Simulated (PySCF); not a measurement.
## NMR shielding calculation of C5H11FOSi2

The run: NMR shielding calculation of C5H11FOSi2. Method and program: GIAO wB97X-D/6-31G* NMR shielding, non-relativistic, gas phase (PySCF 2.14.0).

The geometry comes from this level: GFN1-xTB. Figures and captions count atoms from 1; the log counts them from 0 in places.

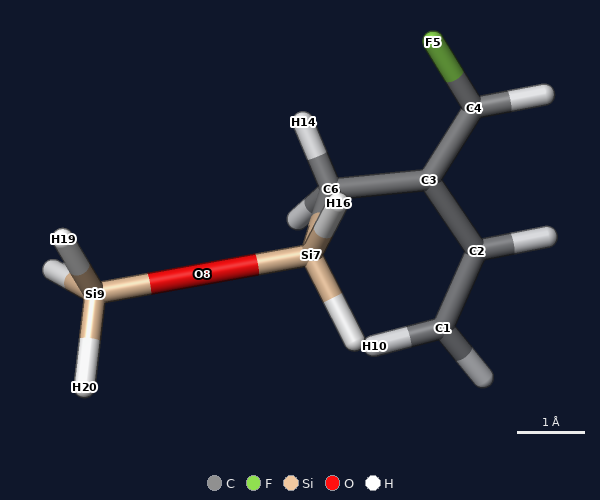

The structure as given in the input (stick view, seen at a tilt; atoms are numbered from 1 in the order of the input). Bond lengths as drawn: C–C 1.33 to 1.51 Å, C–F 1.34 Å, C–H 1.08 to 1.10 Å, C–Si 1.92 Å, H–Si 1.45 Å and O–Si 1.65 to 1.66 Å.

The input
```
{"job": {"xc": "wB97X-D", "basis": "6-31G*", "kind": "nmr", "pop": false}, "charge": 0, "multiplicity": 1}
C     -1.067472     2.458959     0.920184
C     -1.553537     1.428807     1.609933
C     -1.440330     0.023230     1.236839
C     -1.918456    -0.899953     2.075152
F     -1.824032    -2.205356     1.786824
C     -0.751671    -0.376900    -0.046631
Si     1.152393    -0.477677     0.161228
O      1.849581    -0.718608    -1.327451
Si     2.544098    -0.957642    -2.809805
H     -0.532728     2.347241    -0.013578
H     -1.186828     3.475056     1.269939
H     -2.082091     1.616366     2.542406
H     -2.414092    -0.727633     3.023080
H     -1.148759    -1.356736    -0.349660
H     -1.047516     0.316945    -0.844831
H      1.504063    -1.612360     0.987590
H      1.700248     0.756483     0.683777
H      1.517680    -0.754703    -3.810892
H      3.051171    -2.313118    -2.843286
H      3.613871     0.007913    -2.951721
```

The first line tells a small driver script what to run in PySCF; the rest is the geometry in Å.

Run on 1 CPU thread, shared host.

Launched with:
```bash
OMP_NUM_THREADS=1 python <driver script> task.json out
```

The program's output
```
coarse grid: 17672 points
cycle   1  E = -950.9673329858  dE =  1.139e+00  |g| = 8.823e-01  |ddm| = 4.007e+00
cycle   2  E = -950.9094338240  dE =  5.790e-02  |g| = 1.082e+00  |ddm| = 1.404e+00
cycle   3  E = -951.1232240044  dE = -2.138e-01  |g| = 6.595e-02  |ddm| = 7.929e-01
cycle   4  E = -951.1241250392  dE = -9.010e-04  |g| = 3.875e-02  |ddm| = 1.035e-01
cycle   5  E = -951.1244606378  dE = -3.356e-04  |g| = 9.626e-03  |ddm| = 3.644e-02
cycle   6  E = -951.1244834399  dE = -2.280e-05  |g| = 1.768e-03  |ddm| = 1.187e-02
cycle   7  E = -951.1244850409  dE = -1.601e-06  |g| = 6.540e-04  |ddm| = 3.431e-03
final grid: 161800 points
cycle   8  E = -951.0470406328  dE = -1.170e-04  |g| = 8.319e-03  |ddm| = 3.583e-02
cycle   9  E = -951.0470411398  dE = -5.069e-07  |g| = 9.153e-03  |ddm| = 1.490e-02
cycle  10  E = -951.0470555379  dE = -1.440e-05  |g| = 6.854e-04  |ddm| = 7.089e-03
cycle  11  E = -951.0470556467  dE = -1.087e-07  |g| = 3.767e-04  |ddm| = 9.986e-04
cycle  12  E = -951.0470556845  dE = -3.782e-08  |g| = 7.820e-05  |ddm| = 4.237e-04
cycle  13  E = -951.0470556864  dE = -1.957e-09  |g| = 2.968e-05  |ddm| = 1.160e-04
cycle  14  E = -951.0470556868  dE = -3.624e-10  |g| = 9.140e-06  |ddm| = 5.905e-05
```

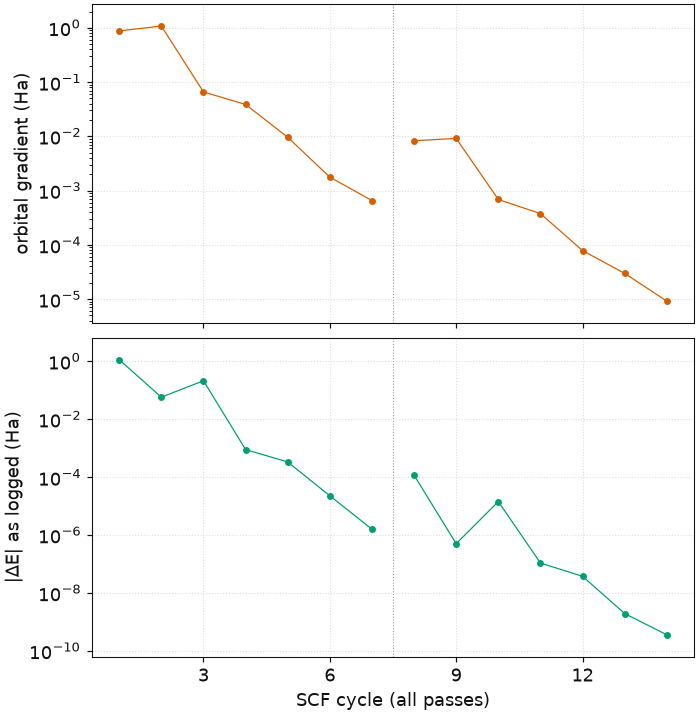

Convergence of the self-consistent field: orbital gradient and size of the energy change against the SCF cycle. The dotted line marks the change from a coarse to the final integration grid. The first 7 cycles use a coarse grid, the final grid takes over at cycle 8, and the field converges after 14 cycles in all.

```
converged SCF energy = -951.0470556868

GIAO shielding tensors (ppm)
atom      isotropic    diamagn.    paramagn.     s11        s22        s33       span
  0 C       85.920     260.028    -174.108    -10.950     87.301    181.408    192.357
  1 C       68.796     250.810    -182.014    -35.062     74.197    167.253    202.315
  2 C       83.135     254.025    -170.890     -2.102     86.081    165.426    167.528
  3 C       49.401     250.276    -200.875    -27.126     84.849     90.479    117.605
  4 F      314.566     476.101    -161.535    242.040    279.269    422.389    180.349
  5 C      181.436     256.673     -75.238    160.168    189.634    194.505     34.338
  6 Si     424.562     882.896    -458.334    397.252    410.999    465.436     68.184
  7 O      324.144     397.594     -73.450    254.011    343.817    374.604    120.593
  8 Si     432.523     881.847    -449.324    398.047    401.332    498.190    100.143
  9 H       26.978      36.353      -9.375     24.372     25.532     31.031      6.659
 10 H       27.219      28.239      -1.020     25.519     26.066     30.072      4.552
 11 H       26.201      26.987      -0.786     24.248     25.519     28.837      4.589
 12 H       25.639      27.697      -2.059     22.569     26.104     28.242      5.673
 13 H       29.818      34.260      -4.442     25.112     30.271     34.071      8.960
 14 H       30.705      35.651      -4.946     26.705     29.845     35.565      8.860
 15 H       27.348      32.314      -4.965     23.163     27.013     31.869      8.706
 16 H       27.333      33.395      -6.062     23.167     27.406     31.426      8.260
 17 H       27.274      30.953      -3.679     23.541     26.118     32.162      8.621
 18 H       27.253      29.259      -2.006     23.561     25.630     32.567      9.006
 19 H       27.257      29.490      -2.233     23.603     25.573     32.596      8.994
```

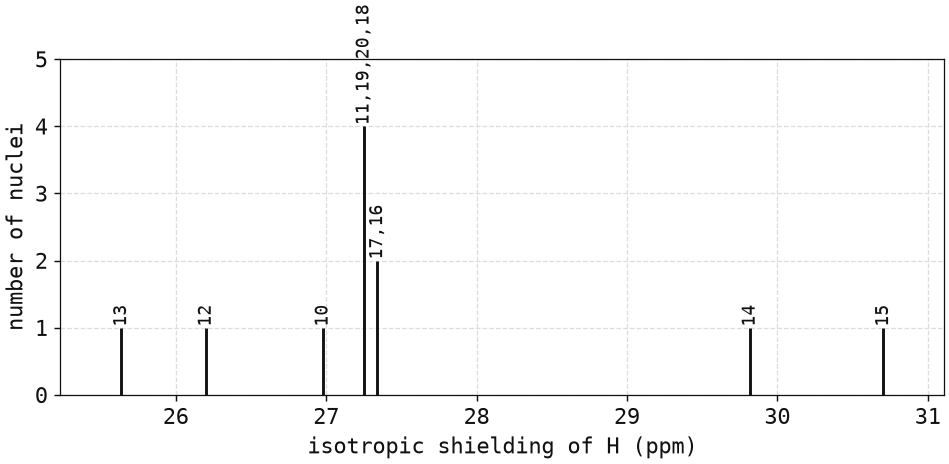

Isotropic shieldings of the hydrogen nuclei in this fixed geometry, labelled by atom number; shielding grows to the right, so chemical shift grows to the left. The least shielded is H13 (25.6 ppm), the most shielded H15 (30.7 ppm).

Summary

| quantity | value |
| --- | --- |
| outcome | converged |
| total energy | −951.047056 hartree |
| HOMO | −8.02 eV |
| LUMO | 1.38 eV |
| dipole moment | 1.06 D |
| isotropic shielding, C | 49.4 to 181.4 ppm |
| isotropic shielding, F | 314.6 ppm |
| isotropic shielding, Si | 424.6 to 432.5 ppm |
| isotropic shielding, O | 324.1 ppm |
| isotropic shielding, H | 25.6 to 30.7 ppm |
| wall time | 36 s |
| peak memory | 0.88 GiB |

Hardware: one thread of Arm Neoverse V1. The machine was shared with other jobs.
